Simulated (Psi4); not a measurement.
**Mg2O2 ((MgO)2 ring): wB97X/def2-SVPD**

What is the vertical ionisation energy of Mg2O2 ((MgO)2 ring) at wB97X/def2-SVPD? 

The results are computed with Psi4 1.11.

2 further runs of the same task are left out: 2 set aside as unsound or not needed.

## Step 1: The system as given

The species is Mg2O2 (4 atoms), meant as a singlet with charge 0. Geometry: a GFN2-xTB relaxation, a rough one for these elements and not checked as a minimum.

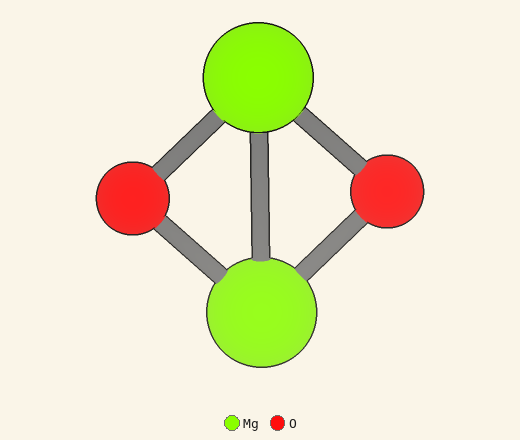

The structure, seen from a chosen angle (magnesium green, oxygen red).

## Step 2: Energy and gradient at wB97X/def2-SVPD

job.in

```
memory 1.6 GB

molecule geom {
  Mg    -0.639390    -0.699190    -0.853290
  O      1.155900    -0.343360    -0.587580
  Mg     0.639430     0.699280     0.853240
  O     -1.155940     0.343270     0.587640
  symmetry c1
  no_reorient
  no_com
}

set puream true
set e_convergence 1e-09
set d_convergence 1e-08
set scf_type pk
set dft_radial_points 99
set dft_spherical_points 590

e, wfn = gradient('wb97x/def2-SVPD', return_wfn=True)
oeprop(wfn, 'WIBERG_LOWDIN_INDICES', 'LOWDIN_CHARGES', 'MAYER_INDICES')
```

Command:

```
$ psi4 -i job.in -o job.out -n 1
```

job.out:

```text
[...]
  Running in c1 symmetry.
[...]
  Nuclear repulsion =  152.302873836221238
[...]
  Multiplicity = 1
[...]
  Nalpha       = 20
  Nbeta        = 20
[...]
    Number of basis functions: 88
[...]
   @RKS iter   1:  -549.56513338436946   -6.30830e-01   1.51335e-02 DIIS/ADIIS
[...]
   @RKS iter  13:  -550.33927675305017   -7.95808e-12   3.95583e-09 DIIS
[...]
    Orbital Energies [Eh]
    ---------------------
    Doubly Occupied:
       1A    -46.826151     2A    -46.826019     3A    -19.069950
       4A    -19.069934     5A     -3.207619     6A     -3.207293
       7A     -1.950215     8A     -1.949998     9A     -1.949696
      10A     -1.946822    11A     -1.944402    12A     -1.943818
      13A     -0.898363    14A     -0.875883    15A     -0.356785
      16A     -0.356686    17A     -0.329111    18A     -0.324582
      19A     -0.286408    20A     -0.278563
[...]
  @RKS Final Energy:  -550.33927675305017
   => Energetics <=
    Nuclear Repulsion Energy =            152.3028738362212380
    One-Electron Energy =               -1072.9311743145287892
    Two-Electron Energy =                 407.4536442359433863
    DFT Exchange-Correlation Energy =     -37.1646205106860705
    Empirical Dispersion Energy =           0.0000000000000000
    VV10 Nonlocal Energy =                  0.0000000000000000
    Total Energy =                       -550.3392767530501715
[...]
 Multipole Moments:
 ------------------------------------------------------------------------------------
     Multipole            Electronic (a.u.)      Nuclear  (a.u.)        Total (a.u.)
 ------------------------------------------------------------------------------------
 L = 1.  Multiply by 2.5417464519 to convert [e a0] to [Debye]
 Dipole X            :         -0.0001233            0.0003024            0.0001791
 Dipole Y            :         -0.0003518            0.0006803            0.0003285
 Dipole Z            :          0.0000346           -0.0002268           -0.0001922
 Magnitude           :                                                    0.0004206
[...]
  -Total Gradient:
     Atom            X                  Y                   Z
    ------   -----------------  -----------------  -----------------
       1       -0.007824869024    -0.009126576629    -0.011206207622
       2       -0.022835658399     0.006449790703     0.011176960205
       3        0.007852390939     0.009140687213     0.011202893235
       4        0.022806362780    -0.006463687179    -0.011173671375
[...]
```

Wall time 12 s (1 thread of Intel Xeon 6975P-C (Granite Rapids), shared host); peak memory 0.89 GiB.

## Step 3: The doublet cation at the same level

mg2o2.xyz

```xyz
4
Mg2O2
Mg    -0.639390    -0.699190    -0.853290
O      1.155900    -0.343360    -0.587580
Mg     0.639430     0.699280     0.853240
O     -1.155940     0.343270     0.587640
```

run.py

```python
import psi4

psi4.set_memory(1600000000)
psi4.set_num_threads(1)
psi4.core.set_output_file('mg2o2.out', False)

with open('mg2o2.xyz') as f:
    atoms = ''.join(f.readlines()[2:])
geom = psi4.geometry('1 2\n' + atoms + 'symmetry c1')

psi4.set_options({
    'reference': 'uks',
    'puream': True,
    'e_convergence': 1e-09,
    'd_convergence': 1e-08,
    'scf_type': 'pk',
    'dft_radial_points': 99,
    'dft_spherical_points': 590,
    'maxiter': 200,
})

e_tot = psi4.gradient('wb97x/def2-SVPD', molecule=geom)
print('gradient / Eh bohr^-1')
print(e_tot.np.round(6))
```

Command:

```
$ python run.py
```

mg2o2.out:

```text
[...]
  Running in c1 symmetry.
[...]
  Nuclear repulsion =  152.302873836221238
[...]
  Multiplicity = 2
[...]
  Nalpha       = 20
  Nbeta        = 19
[...]
    Number of basis functions: 88
[...]
   @UKS iter   1:  -549.70909438530975   -7.74791e-01   1.05051e-02 DIIS/ADIIS
[...]
   @UKS iter  13:  -550.07368912170023   -1.25056e-11   8.52858e-09 DIIS
[...]
   @S^2 Observed:                7.745746846E-01
[...]
    Orbital Energies [Eh]
    ---------------------
    Alpha Occupied:
       1A    -47.071615     2A    -47.071483     3A    -19.360079
       4A    -19.360050     5A     -3.451149     6A     -3.450797
       7A     -2.195042     8A     -2.192970     9A     -2.192657
      10A     -2.191445    11A     -2.189050    12A     -2.188397
      13A     -1.192182    14A     -1.170734    15A     -0.665941
      16A     -0.626331    17A     -0.605801    18A     -0.598711
      19A     -0.594364    20A     -0.563966
    Alpha Virtual:
      21A     -0.185308    22A     -0.153446    23A     -0.086584
      24A     -0.074067    25A     -0.066502    26A     -0.055528
[...]
  @UKS Final Energy:  -550.07368912170023
   => Energetics <=
    Nuclear Repulsion Energy =            152.3028738362212380
    One-Electron Energy =               -1062.6736163485959423
    Two-Electron Energy =                 397.3510778506662291
    DFT Exchange-Correlation Energy =     -37.0540244599917585
    Empirical Dispersion Energy =           0.0000000000000000
    VV10 Nonlocal Energy =                  0.0000000000000000
    Total Energy =                       -550.0736891217002267
[...]
 Multipole Moments:
 ------------------------------------------------------------------------------------
     Multipole            Electronic (a.u.)      Nuclear  (a.u.)        Total (a.u.)
 ------------------------------------------------------------------------------------
 L = 1.  Multiply by 2.5417464519 to convert [e a0] to [Debye]
 Dipole X            :         -0.0000478            0.0000002           -0.0000475
 Dipole Y            :          0.0004674            0.0000005            0.0004679
 Dipole Z            :         -0.0001319           -0.0000003           -0.0001322
 Magnitude           :                                                    0.0004885
[...]
  -Total Gradient:
     Atom            X                  Y                   Z
    ------   -----------------  -----------------  -----------------
       1        0.019005942408     0.020169051134     0.024545697225
       2        0.006035495937    -0.002138638226    -0.003525231145
       3       -0.018985100525    -0.020159335339    -0.024538648517
       4       -0.006057172496     0.002129141258     0.003518151892
[...]
```

The script printed:

```text
gradient / Eh bohr^-1
[[ 0.019006  0.020169  0.024546]
 [ 0.006035 -0.002139 -0.003525]
 [-0.018985 -0.020159 -0.024539]
 [-0.006057  0.002129  0.003518]]
```

Run time: 16 s. Hardware: 1 thread of Intel Xeon 6975P-C (Granite Rapids), shared host; peak memory 0.9 GiB.

## Step 4: Summary of results

Level: wB97X/def2-SVPD.

| quantity | value |
| --- | --- |
| singlet Mg2O2: total energy | -550.33928 Eh |
| singlet Mg2O2: dipole moment | 0.00 D |
| singlet Mg2O2: HOMO energy | -7.58 eV |
| singlet Mg2O2: LUMO energy | -0.75 eV |
| singlet Mg2O2: HOMO–LUMO gap | 6.83 eV |
| singlet Mg2O2: largest force on an atom | 1.349 eV/Å |
| doublet cation: total energy | -550.07369 Eh |
| doublet cation: HOMO energy (highest over α and β) | -14.77 eV |
| doublet cation: LUMO energy (lowest over α and β) | -7.00 eV |
| doublet cation: ⟨S²⟩ | 0.775 |
| doublet cation: largest force on an atom | 1.904 eV/Å |
| vertical ionisation energy (to the doublet cation) | 7.227 eV |

In words: The vertical ionisation energy comes to 7.23 eV (697 kJ/mol). The largest force (singlet Mg2O2) is 1.35 eV/Å: the shape isn't a stationary point for this species at this level. −ε(HOMO) before ionisation, 7.58 eV, is 0.35 eV above this ionisation energy.
